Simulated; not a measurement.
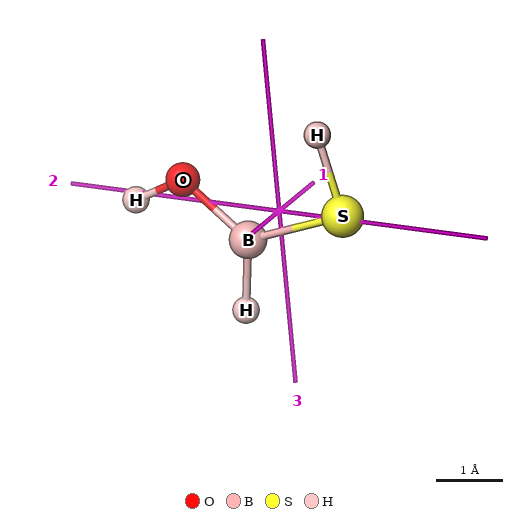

The three principal axes of inertia are drawn and numbered. Atoms fade into the background with distance from the viewer. The geometry was computed by an optimisation with PBE0-D4/def2-TZVP. No frequency run is at hand to confirm it as a minimum. Masses are those of the most abundant isotopes; constants are for the rigid equilibrium geometry.

Q: Which line is the a axis (least moment of inertia), which b and which c?

A: a is line 2, b is line 3, c is line 1; the moments are 9.95, 92.8, 103 u Å².

Q: Classify the rotor and give the rotational constants (MHz).

A: An asymmetric top (Cs): A = 50767, B = 5448, C = 4920 MHz. Ray's parameter κ is −0.98, close to the prolate limit.

Time and hardware: the PBE0-D4/def2-TZVP run behind this (6 atoms in its input) took 11 s (wall time) on 2 threads of Arm Neoverse V1. The host was shared with other jobs. The program was a development build.
